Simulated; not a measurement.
# TiIF₃: an energy map over bond length Ti2–F3 and bond length Ti2–I5

Aim: map the energy of F3ITi, SMILES [F][Ti]([F])([F])[I] over two coordinates, and find its wells, ridges and stiffness.

The runs use an electronic-structure code; RKS PBE0-D4/def2-SVP.

## Step 1: Starting geometry

SMILES `[F][Ti]([F])([F])[I]`, 5 atoms, charge 0, spin multiplicity 1.

Atoms are counted from 1 here; the program's logs count them from 0.

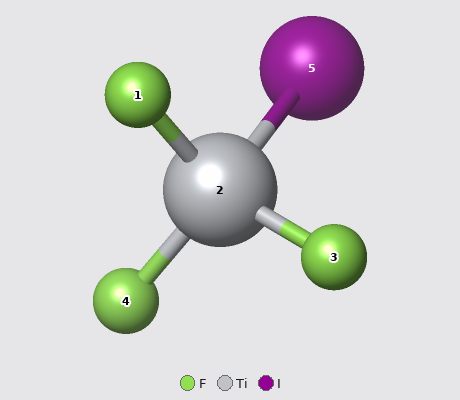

The starting geometry (fluorine green, titanium light grey, iodine purple); atoms are numbered from 1 in the order of the file.

Coordinates:

```csv
atom,x (Å),y (Å),z (Å)
F1,-0.86859,-0.56675,1.46256
Ti2,0.02944,-0.17133,0.02718
F3,1.71411,-0.50396,0.29899
F4,-0.53781,-1.15047,-1.29282
I5,-0.28724,2.31891,-0.53731
```

This geometry comes from a loose relaxation at PBE in a small basis, which is not shown.

## Step 2: Geometry optimisation

input.yaml reads:

```yaml
crystal:
  periodic: [false, false, false]
  atoms:
    - { symbol: F, position_ang: [-0.868593, -0.566746, 1.46256] }
    - { symbol: Ti, position_ang: [0.02944, -0.171331, 0.027183] }
    - { symbol: F, position_ang: [1.714109, -0.503959, 0.298994] }
    - { symbol: F, position_ang: [-0.537811, -1.150471, -1.292824] }
    - { symbol: I, position_ang: [-0.287244, 2.318907, -0.537313] }
basis:
  gaussian: { orbitals: def2-SVP }
hamiltonian:
  xc: pbe0
  dispersion: d4
output:
  forces: true
relax:
  f_tol: 0.003
  max_steps: 120
```

On the command line:

```bash
$ dft run input.yaml --threads 1 --pin off --max-ram 2560MiB --backend cpu --events-out ev --progress --plain --runs-dir out
```

Log, shortened:

```text
Warning: RAYON_NUM_THREADS=1 ignored (pool sized by the plan → 1); use --threads N
[...]
Functional definition: PBE0
[...]
1181 factors; integrals over basis functions are off by at most 2.2e-4 eV
[...]
mean field -39351.77481341 eV, -1446.1510508018 hartree, gradient 2.9e-5 eV, S^2 0.000000; 0 other end points of the search recorded, 0 dependent functions left out
[...]
reference -39351.77488399 eV, -1446.1510533957 hartree; 37, 37 occupied and 62, 62 virtual orbitals, 1181 factors
relax step   1: F+E_penalty+E_count = -39351.88926182 eV  Δ(F+E_penalty+E_count) = +0.000e0 eV  max|allowed force component| = 6.539e-1 eV/Å  Δτ_max = 0.0000 Å  (29 SCF iters, accepted)
[...]
relax step   4: F+E_penalty+E_count = -39351.91078653 eV  Δ(F+E_penalty+E_count) = -1.046e-4 eV  max|allowed force component| = 9.625e-3 eV/Å  Δτ_max = 0.0047 Å  (28 SCF iters, accepted)
[...]
relax step   5: F+E_penalty+E_count = -39351.91079299 eV  Δ(F+E_penalty+E_count) = -6.460e-6 eV  max|allowed force component| = 2.065e-4 eV/Å  Δτ_max = 0.0008 Å  (27 SCF iters, accepted)
1181 factors; integrals over basis functions are off by at most 2.3e-4 eV
mean field -39351.79534866 eV, -1446.1518054585 hartree, gradient 2.2e-5 eV, S^2 0.000000; 1 other end points of the search recorded, 0 dependent functions left out
[...]
reference -39351.79541982 eV, -1446.1518080733 hartree; 37, 37 occupied and 62, 62 virtual orbitals, 1181 factors
Total energy: -39351.91086415 eV, -1446.1560505742 hartree
Atom 0 at    -0.859020    -0.564263     1.446143 Å, force    -0.000058    -0.000003    -0.000012 eV/Å
Atom 1 at     0.029889    -0.171497     0.027301 Å, force     0.000009     0.000154     0.000001 eV/Å
Atom 2 at     1.696338    -0.500153     0.296458 Å, force     0.000106     0.000060     0.000015 eV/Å
Atom 3 at    -0.532664    -1.140483    -1.277353 Å, force    -0.000094    -0.000005    -0.000041 eV/Å
Atom 4 at    -0.284642     2.302796    -0.533949 Å, force     0.000037    -0.000206     0.000038 eV/Å
Dipole moment:    -0.007930     0.062163    -0.014077 e Å
```

Wall time 41 s (1 thread of Arm Neoverse V2, shared host); peak memory 0.26 GiB.

Energy and force along the way:

```csv
step,energy from step 1 (eV),largest force component (eV/Å)
1,0.0000,0.6539
2,-0.0178,0.3666
3,-0.0214,0.0384
4,-0.0215,0.0096
5,-0.0215,0.0002
```

Bond lengths before and after, largest changes first:

```csv
bond,before (Å),after (Å),change (Å)
F1–Ti2,1.739,1.720,-0.019
Ti2–F4,1.739,1.720,-0.019
Ti2–F3,1.739,1.720,-0.019
Ti2–I5,2.573,2.557,-0.016
```

## Step 3: The grid

The axes are (1) bond length Ti2–F3: 7 values from 1.479 to 2.408 Å; (2) bond length Ti2–I5: 7 values from 2.20 to 3.58 Å.

Nothing else is relaxed (all other coordinates rigid). Energies count from the relaxed molecule at the same level. Points are written as (first, second).

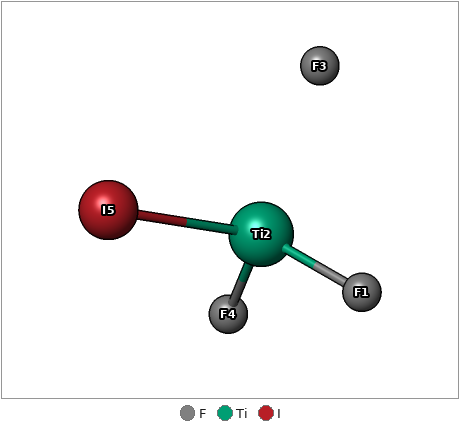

The geometry at (2.408 Å, 2.43 Å).

Of the runs on the grid, 3 are shown in the steps below; the others differ only in the two coordinates.

## Step 4: The run at (1.789 Å, 2.66 Å)

input.yaml reads:

```yaml
crystal:
  periodic: [false, false, false]
  atoms:
    - { symbol: F, position_ang: [-0.85902, -0.564263, 1.446143] }
    - { symbol: Ti, position_ang: [0.029889, -0.171497, 0.027301] }
    - { symbol: F, position_ang: [1.76345, -0.513389, 0.307297] }
    - { symbol: F, position_ang: [-0.532664, -1.140483, -1.277353] }
    - { symbol: I, position_ang: [-0.297244, 2.401928, -0.556435] }
basis:
  gaussian: { orbitals: def2-SVP }
hamiltonian:
  xc: pbe0
  dispersion: d4
output:
  forces: true
```

On the command line:

```bash
$ dft run input.yaml --threads 1 --pin off --max-ram 2560MiB --backend cpu --events-out ev --progress --plain --runs-dir out
```

Log, shortened:

```text
Warning: RAYON_NUM_THREADS=1 ignored (pool sized by the plan → 1); use --threads N
[...]
[... 1 set-up line as earlier in the session ...]
[...]
1062 factors; integrals over basis functions are off by at most 8.9e-4 eV
[...]
mean field -39351.66947296 eV, -1446.1471796116 hartree, gradient 2.2e-5 eV, S^2 0.000000; 0 other end points of the search recorded, 0 dependent functions left out
[...]
reference -39351.66954380 eV, -1446.1471822151 hartree; 37, 37 occupied and 62, 62 virtual orbitals, 1062 factors
Total energy: -39351.78202629 eV, -1446.1513158701 hartree
Atom 0 at    -0.859020    -0.564263     1.446143 Å, force     0.090185     0.057216    -0.189922 eV/Å
Atom 1 at     0.029889    -0.171497     0.027301 Å, force     1.698836     0.395267     0.119715 eV/Å
Atom 2 at     1.763450    -0.513389     0.307297 Å, force    -1.945479     0.387478    -0.314935 eV/Å
Atom 3 at    -0.532664    -1.140483    -1.277353 Å, force     0.047402     0.132532     0.166260 eV/Å
Atom 4 at    -0.297244     2.401928    -0.556435 Å, force     0.109055    -0.972493     0.218883 eV/Å
Dipole moment:    -0.074191     0.012606    -0.011528 e Å
```

It took 6.1 s on 1 thread of Arm Neoverse V2, shared host; peak memory 0.23 GiB.

On the map this point reads 3.0 kcal/mol.

## Step 5: Point (2.408 Å, 2.43 Å)

input.yaml reads:

```yaml
crystal:
  periodic: [false, false, false]
  atoms:
    - { symbol: F, position_ang: [-0.85902, -0.564263, 1.446143] }
    - { symbol: Ti, position_ang: [0.029889, -0.171497, 0.027301] }
    - { symbol: F, position_ang: [2.363267, -0.631684, 0.404177] }
    - { symbol: F, position_ang: [-0.532664, -1.140483, -1.277353] }
    - { symbol: I, position_ang: [-0.268947, 2.17933, -0.505943] }
basis:
  gaussian: { orbitals: def2-SVP }
hamiltonian:
  xc: pbe0
  dispersion: d4
output:
  forces: true
```

On the command line:

```bash
$ dft run input.yaml --threads 1 --pin off --max-ram 2560MiB --backend cpu --events-out ev --progress --plain --runs-dir out
```

Log, shortened:

```text
Warning: RAYON_NUM_THREADS=1 ignored (pool sized by the plan → 1); use --threads N
[...]
[... 1 set-up line as earlier in the session ...]
[...]
1062 factors; integrals over basis functions are off by at most 8.7e-4 eV
[...]
mean field -39349.01702184 eV, -1446.0497038311 hartree, gradient 4.6e-5 eV, S^2 0.000000; 0 other end points of the search recorded, 0 dependent functions left out
[...]
reference -39349.01709327 eV, -1446.0497064558 hartree; 37, 37 occupied and 62, 62 virtual orbitals, 1062 factors
Total energy: -39349.12773238 eV, -1446.0537723683 hartree
Atom 0 at    -0.859020    -0.564263     1.446143 Å, force     0.196157     0.147560    -0.401417 eV/Å
Atom 1 at     0.029889    -0.171497     0.027301 Å, force     4.212456    -2.525664     1.038923 eV/Å
Atom 2 at     2.363267    -0.631684     0.404177 Å, force    -4.325352     0.867962    -0.701725 eV/Å
Atom 3 at    -0.532664    -1.140483    -1.277353 Å, force     0.107007     0.304781     0.342025 eV/Å
Atom 4 at    -0.268947     2.179330    -0.505943 Å, force    -0.190268     1.205361    -0.277807 eV/Å
Dipole moment:    -0.663123     0.480877    -0.181162 e Å
```

Run time: 7 s. Hardware: 1 thread of Arm Neoverse V2, shared host; peak memory 0.23 GiB.

Energy on the map's scale: 64 kcal/mol.

## Step 6: Point (1.634 Å, 2.43 Å)

input.yaml, as its differences from that of step 5:

```diff
@@ -5,3 +5,3 @@
     - { symbol: Ti, position_ang: [0.029889, -0.171497, 0.027301] }
-    - { symbol: F, position_ang: [2.363267, -0.631684, 0.404177] }
+    - { symbol: F, position_ang: [1.613253, -0.483767, 0.283038] }
     - { symbol: F, position_ang: [-0.532664, -1.140483, -1.277353] }
```

On the command line:

```bash
$ dft run input.yaml --threads 1 --pin off --max-ram 2560MiB --backend cpu --events-out ev --progress --plain --runs-dir out
```

Log, shortened:

```text
Warning: RAYON_NUM_THREADS=1 ignored (pool sized by the plan → 1); use --threads N
[...]
[... 1 set-up line as earlier in the session ...]
[...]
1062 factors; integrals over basis functions are off by at most 1.0e-3 eV
[...]
mean field -39351.52856002 eV, -1446.1420011567 hartree, gradient 2.6e-5 eV, S^2 0.000000; 0 other end points of the search recorded, 0 dependent functions left out
[...]
reference -39351.52863150 eV, -1446.1420037836 hartree; 37, 37 occupied and 62, 62 virtual orbitals, 1062 factors
Total energy: -39351.64753755 eV, -1446.1463735002 hartree
Atom 0 at    -0.859020    -0.564263     1.446143 Å, force    -0.130130    -0.081305     0.282731 eV/Å
Atom 1 at     0.029889    -0.171497     0.027301 Å, force    -3.260592    -0.849310    -0.210981 eV/Å
Atom 2 at     1.613253    -0.483767     0.283038 Å, force     3.670133    -0.730972     0.594408 eV/Å
Atom 3 at    -0.532664    -1.140483    -1.277353 Å, force    -0.066635    -0.193673    -0.248134 eV/Å
Atom 4 at    -0.268947     2.179330    -0.505943 Å, force    -0.212775     1.855259    -0.418024 eV/Å
Dipole moment:     0.080816     0.122494    -0.016212 e Å
```

It took 5.9 s on 1 thread of Arm Neoverse V2, shared host; peak memory 0.23 GiB.

On the map this point reads 6 kcal/mol.

## Step 7: All points together

49 points were computed. Energies in kcal/mol, from the relaxed molecule at the same level:

| bond length Ti2–I5 (Å) ↓, bond length Ti2–F3 (Å) → | 1.479 | 1.634 | 1.789 | 1.943 | 2.098 | 2.253 | 2.408 |
| --- | --- | --- | --- | --- | --- | --- | --- |
| 3.58 | 77 | 48 | 48 | 60 | 78 | 96 | 114 |
| 3.35 | 66 | 36 | 36 | 49 | 66 | 84 | 102 |
| 3.12 | 54 | 24 | 24 | 36 | 53 | 71 | 89 |
| 2.89 | 43 | 12 | 12 | 24 | 41 | 58 | 76 |
| 2.66 | 36 | 4 | 3 | 15 | 31 | 49 | 65 |
| 2.43 | 38 | 6 | 4 | 15 | 31 | 48 | 64 |
| 2.20 | 64 | 31 | 27 | 37 | 52 | 68 | 85 |

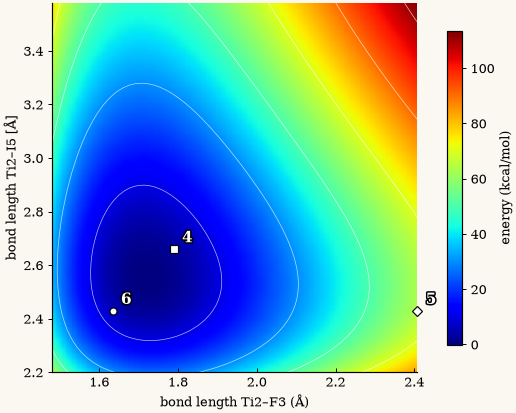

The map; numbers mark the steps of this session that print a point's run. Drawn: a smooth colour map.

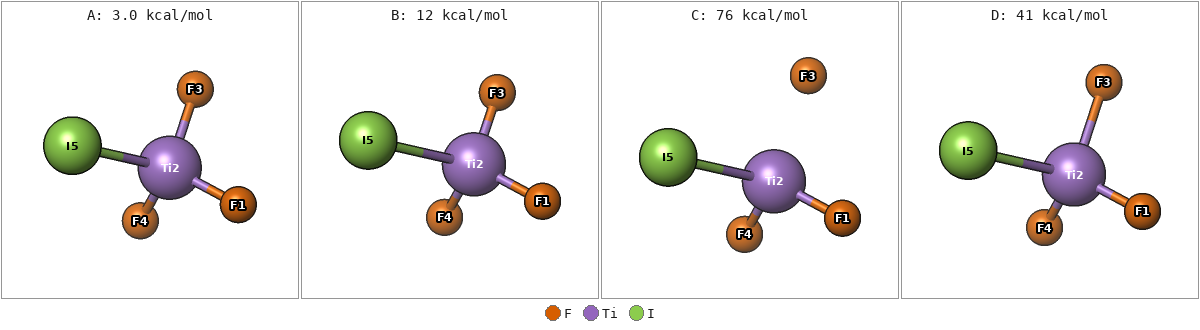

Structures on the grid, at one scale: A at (1.789 Å, 2.66 Å); B at (1.634 Å, 2.89 Å); C at (2.408 Å, 2.89 Å); D at (2.098 Å, 2.89 Å).

The dipole moment (D) at each point:

```csv
"bond length Ti2–I5 (Å) ↓, bond length Ti2–F3 (Å) →",1.479,1.634,1.789,1.943,2.098,2.253,2.408
3.58,4.90,3.87,3.11,2.65,2.50,2.61,2.87
3.35,4.20,3.21,2.50,2.14,2.13,2.38,2.74
3.12,3.42,2.43,1.77,1.56,1.79,2.23,2.72
2.89,2.59,1.56,0.93,1.09,1.68,2.31,2.90
2.66,1.82,0.68,0.37,1.24,2.03,2.73,3.35
2.43,1.39,0.71,1.19,1.98,2.73,3.41,4.03
2.20,1.63,1.62,2.18,2.88,3.57,4.22,4.82
```

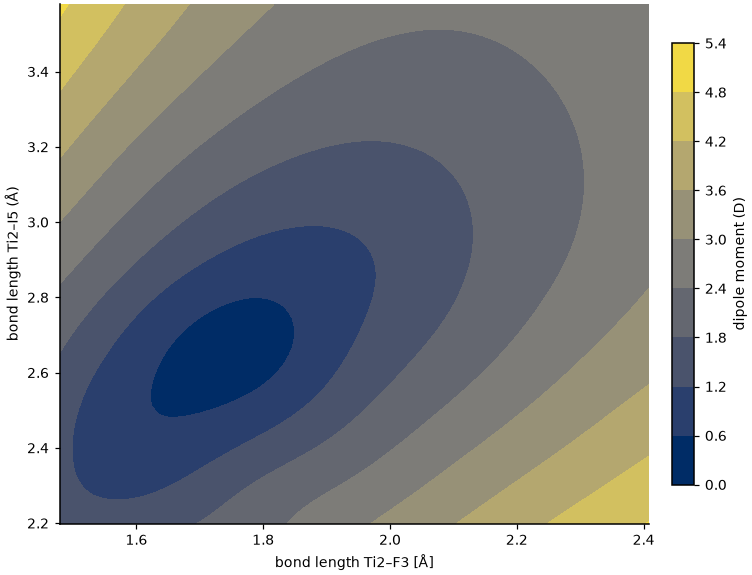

The dipole moment over the grid. Drawn: filled contours.

On the same grid, largest force on an atom (eV/Å):

| bond length Ti2–I5 (Å) ↓, bond length Ti2–F3 (Å) → | 1.479 | 1.634 | 1.789 | 1.943 | 2.098 | 2.253 | 2.408 |
| --- | --- | --- | --- | --- | --- | --- | --- |
| 3.58 | 16.0 | 4.3 | 2.4 | 4.5 | 5.1 | 5.0 | 4.7 |
| 3.35 | 16.1 | 4.5 | 2.3 | 4.5 | 5.1 | 5.0 | 4.7 |
| 3.12 | 16.2 | 4.6 | 2.4 | 4.4 | 5.0 | 5.0 | 4.7 |
| 2.89 | 16.2 | 4.5 | 2.2 | 4.3 | 5.0 | 4.9 | 4.6 |
| 2.66 | 15.8 | 4.0 | 2.0 | 4.2 | 4.9 | 4.8 | 4.5 |
| 2.43 | 15.8 | 3.8 | 2.9 | 4.9 | 5.4 | 5.4 | 5.0 |
| 2.20 | 16.2 | 8.1 | 8.4 | 9.8 | 10.2 | 10.2 | 9.9 |

## Step 8: Outcome

| quantity | value |
| --- | --- |
| lowest point | (1.789 Å, 2.66 Å), 3.0 kcal/mol |
| highest computed point | (2.408 Å, 3.58 Å), 111 kcal/mol above the lowest |
| dipole moment (D) | 0.37 at (1.789 Å, 2.66 Å) to 4.90 at (1.479 Å, 3.58 Å); 0.37 at the lowest point |
| largest force on an atom (eV/Å) | 2.0 at (1.789 Å, 2.66 Å) to 16.2 at (1.479 Å, 2.20 Å); 2.0 at the lowest point |
| time for the whole task | 7.6 min on 1 thread, shared host |

The lowest computed point is at (1.789 Å, 2.66 Å), 3.0 kcal/mol from the relaxed molecule at the same level. No other kind of well shows on this grid. The highest computed point, (2.408 Å, 3.58 Å), lies 111 kcal/mol above the lowest. Round the minimum the two coordinates are nearly uncoupled.
